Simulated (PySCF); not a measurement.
## What a change does: NMR shielding calculation on C6H11OPS

System: C6H11OPS, SMILES COC1=CC[P@@](C)(=S)C1.
Method of run A: GIAO PBE/pcSseg-1 NMR shielding, non-relativistic, gas phase (PySCF 2.14.0).

The geometry comes from this level: PBE0-D3(BJ)/def2-SVP. Text and figures count atoms from 1; the logs count them from 0 in places.

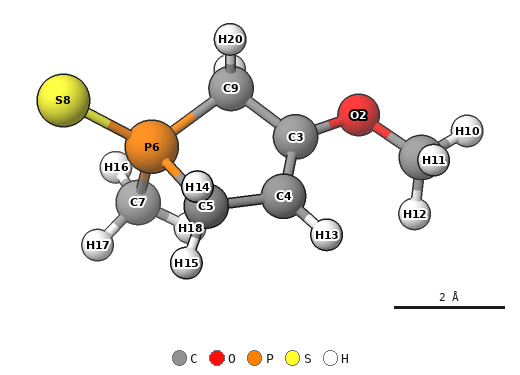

**Figure 1.** The structure (ball-and-stick view, seen at a tilt; atoms are numbered from 1 in the order of the input). Bond lengths as drawn: C–C 1.35 to 1.50 Å, C–H 1.09 to 1.10 Å, C–O 1.34 to 1.40 Å, C–P 1.82 to 1.85 Å and P–S 1.94 Å.

**Input, run A**
```
{"job": {"kind": "nmr", "xc": "PBE", "basis": "pcSseg-1", "pop": false}, "charge": 0, "multiplicity": 1}
C      3.002806     1.433320    -0.323400
O      1.933584     1.143759     0.538052
C      1.012974     0.271459     0.107508
C      0.964768    -0.373085    -1.077965
C     -0.196506    -1.305512    -1.267057
P     -1.398857    -0.782451     0.035477
C     -2.255954     0.644149    -0.704224
S     -2.570674    -2.113179     0.829325
C     -0.090665    -0.006615     1.083951
H      3.649584     2.148830     0.198937
H      3.582372     0.525075    -0.563348
H      2.646345     1.884245    -1.266172
H      1.720308    -0.254988    -1.856324
H      0.051055    -2.365430    -1.083863
H     -0.661665    -1.247451    -2.264144
H     -2.843243     1.141366     0.080193
H     -2.947348     0.270298    -1.472059
H     -1.537714     1.348906    -1.148206
H     -0.442781     0.904197     1.590879
H      0.212016    -0.730842     1.857766
```

The first line tells a small driver script what to run in PySCF; the rest is the geometry in Å.

Command:
```bash
OMP_NUM_THREADS=1 python <driver script> task.json out
```

Hardware: 1 CPU thread, shared host.

**Output (run A)**
```
coarse grid: 17672 points
cycle   1  E = -1049.0103640427  dE =  1.105e+00  |g| = 7.954e-01  |ddm| = 4.267e+00
cycle   2  E = -1048.7895121528  dE =  2.209e-01  |g| = 1.282e+00  |ddm| = 2.543e+00
cycle   3  E = -1049.1471555075  dE = -3.576e-01  |g| = 2.583e-01  |ddm| = 1.843e+00
cycle   4  E = -1049.1607910574  dE = -1.364e-02  |g| = 8.265e-02  |ddm| = 3.750e-01
cycle   5  E = -1049.1620026457  dE = -1.212e-03  |g| = 4.248e-02  |ddm| = 1.332e-01
cycle   6  E = -1049.1624587220  dE = -4.561e-04  |g| = 1.219e-02  |ddm| = 5.533e-02
cycle   7  E = -1049.1624912690  dE = -3.255e-05  |g| = 5.396e-03  |ddm| = 2.095e-02
cycle   8  E = -1049.1624986187  dE = -7.350e-06  |g| = 1.471e-03  |ddm| = 1.115e-02
final grid: 161224 points
cycle   9  E = -1049.2538811631  dE = -2.764e-05  |g| = 2.245e-02  |ddm| = 6.405e-02
cycle  10  E = -1049.2535462781  dE =  3.349e-04  |g| = 4.621e-02  |ddm| = 5.227e-02
cycle  11  E = -1049.2539681761  dE = -4.219e-04  |g| = 8.292e-03  |ddm| = 4.486e-02
cycle  12  E = -1049.2539859199  dE = -1.774e-05  |g| = 1.223e-03  |ddm| = 1.000e-02
cycle  13  E = -1049.2539862117  dE = -2.919e-07  |g| = 5.560e-04  |ddm| = 1.875e-03
cycle  14  E = -1049.2539862859  dE = -7.412e-08  |g| = 1.189e-04  |ddm| = 7.206e-04
cycle  15  E = -1049.2539862891  dE = -3.251e-09  |g| = 5.862e-05  |ddm| = 3.141e-04
cycle  16  E = -1049.2539862901  dE = -9.845e-10  |g| = 1.339e-05  |ddm| = 1.175e-04
converged SCF energy = -1049.2539862901

GIAO shielding tensors (ppm)
atom      isotropic    diamagn.    paramagn.     s11        s22        s33       span
  0 C      123.749     244.499    -120.750     92.218    103.966    175.062     82.844
  1 O      197.400     397.225    -199.825     77.785    221.660    292.754    214.969
  2 C       18.091     256.915    -238.824    -76.609     52.847     78.035    154.645
  3 C       88.282     259.429    -171.147     14.956    100.827    149.062    134.106
  4 C      135.717     255.979    -120.262    110.758    132.570    163.824     53.066
  5 P      262.692     963.576    -700.884    140.815    224.560    422.701    281.886
  6 C      157.195     253.623     -96.428    137.513    148.199    185.874     48.361
  7 S      677.599    1057.106    -379.507    590.374    705.719    736.705    146.331
  8 C      134.922     255.105    -120.183    111.897    130.193    162.676     50.779
  9 H       27.309      26.836       0.473     23.421     25.449     33.056      9.635
 10 H       27.794      28.227      -0.433     24.735     25.229     33.417      8.682
 11 H       27.833      29.187      -1.353     24.739     25.515     33.246      8.508
 12 H       26.990      33.390      -6.400     23.396     27.490     30.083      6.687
 13 H       28.514      31.052      -2.538     24.857     27.632     33.053      8.196
 14 H       28.806      31.220      -2.414     26.200     27.426     32.790      6.589
 15 H       29.908      29.488       0.420     26.978     27.589     35.156      8.178
 16 H       29.941      28.815       1.126     26.869     27.559     35.395      8.526
 17 H       29.323      32.199      -2.876     24.110     29.197     34.662     10.552
 18 H       28.949      32.373      -3.425     26.167     28.459     32.220      6.053
 19 H       28.519      31.428      -2.910     24.983     28.106     32.467      7.484
```

The input of run B differs as follows (lines with − go, lines with + come):
```diff
-"xc": "PBE"
+"xc": "PBE0"
-"pop": false
```

Predict how the results change.

The total energies belong to different methods, so their difference says nothing on which is more stable or more accurate. The HOMO goes from −5.19 to −6.35 eV. The LUMO goes from −0.66 to 0.28 eV. The dipole moment goes from 5.57 to 5.78 D. Of all shieldings, the largest change is that of S8, by +37.8 ppm. The functional changes from PBE to PBE0. Exact exchange removes part of the self-interaction error of semilocal functionals, which pushes filled and empty levels apart. The SCF takes 14 iterations against 16.

**Output (run B)**
```
coarse grid: 17672 points
cycle   1  E = -1049.1811927303  dE =  1.361e+00  |g| = 6.241e-01  |ddm| = 4.180e+00
cycle   2  E = -1049.1268170117  dE =  5.438e-02  |g| = 8.175e-01  |ddm| = 1.917e+00
cycle   3  E = -1049.2686853294  dE = -1.419e-01  |g| = 1.405e-01  |ddm| = 1.250e+00
cycle   4  E = -1049.2730435456  dE = -4.358e-03  |g| = 4.280e-02  |ddm| = 2.157e-01
cycle   5  E = -1049.2734477163  dE = -4.042e-04  |g| = 1.579e-02  |ddm| = 6.045e-02
cycle   6  E = -1049.2735076329  dE = -5.992e-05  |g| = 5.114e-03  |ddm| = 2.137e-02
cycle   7  E = -1049.2735133963  dE = -5.763e-06  |g| = 1.921e-03  |ddm| = 7.072e-03
final grid: 161224 points
cycle   8  E = -1049.3413760233  dE = -4.588e-05  |g| = 1.259e-02  |ddm| = 4.692e-02
cycle   9  E = -1049.3413379479  dE =  3.808e-05  |g| = 1.799e-02  |ddm| = 3.124e-02
cycle  10  E = -1049.3414114060  dE = -7.346e-05  |g| = 2.292e-03  |ddm| = 2.167e-02
cycle  11  E = -1049.3414126802  dE = -1.274e-06  |g| = 3.147e-04  |ddm| = 3.122e-03
cycle  12  E = -1049.3414126938  dE = -1.369e-08  |g| = 2.064e-04  |ddm| = 5.258e-04
cycle  13  E = -1049.3414127040  dE = -1.021e-08  |g| = 4.351e-05  |ddm| = 2.414e-04
cycle  14  E = -1049.3414127045  dE = -4.361e-10  |g| = 1.208e-05  |ddm| = 7.570e-05
converged SCF energy = -1049.3414127045

GIAO shielding tensors (ppm)
atom      isotropic    diamagn.    paramagn.     s11        s22        s33       span
  0 C      129.314     244.197    -114.883     99.517    109.967    178.458     78.941
  1 O      213.701     397.789    -184.088     96.325    239.926    304.854    208.529
  2 C       19.904     256.673    -236.769    -81.609     55.795     85.525    167.134
  3 C       90.421     259.975    -169.554     10.360    106.755    154.148    143.788
  4 C      143.277     255.766    -112.489    119.848    140.145    169.838     49.989
  5 P      277.587     962.819    -685.232    162.269    244.649    425.842    263.573
  6 C      162.665     254.098     -91.433    144.868    153.783    189.343     44.475
  7 S      715.437    1056.924    -341.487    631.820    739.599    774.891    143.071
  8 C      141.619     254.578    -112.959    119.563    137.036    168.259     48.696
  9 H       27.404      26.805       0.599     23.274     25.443     33.495     10.221
 10 H       27.953      28.165      -0.211     24.686     25.476     33.698      9.013
 11 H       28.003      29.028      -1.025     24.699     25.784     33.526      8.827
 12 H       27.006      33.286      -6.279     23.192     27.476     30.350      7.158
 13 H       28.676      31.039      -2.363     24.793     27.529     33.706      8.912
 14 H       29.017      31.307      -2.290     26.073     27.431     33.546      7.473
 15 H       29.973      29.399       0.574     26.788     27.445     35.684      8.896
 16 H       30.006      28.779       1.228     26.626     27.476     35.917      9.292
 17 H       29.555      31.920      -2.365     24.199     29.381     35.085     10.886
 18 H       29.095      32.207      -3.112     25.909     28.500     32.876      6.967
 19 H       28.627      31.270      -2.643     24.793     28.027     33.060      8.268
```

**The two runs side by side**

```csv
quantity,run A,run B
outcome,converged,converged
total energy (hartree),−1049.253986,−1049.341413
HOMO (eV),−5.19,−6.35
LUMO (eV),−0.66,0.28
dipole moment (D),5.57,5.78
shielding of C1 (ppm),123.7,129.3
shielding of O2 (ppm),197.4,213.7
shielding of C5 (ppm),135.7,143.3
shielding of P6 (ppm),262.7,277.6
shielding of C7 (ppm),157.2,162.7
shielding of S8 (ppm),677.6,715.4
shielding of C9 (ppm),134.9,141.6
SCF iterations,16,14
basis functions,222,222
wall time (shared host),97 s,76 s
```
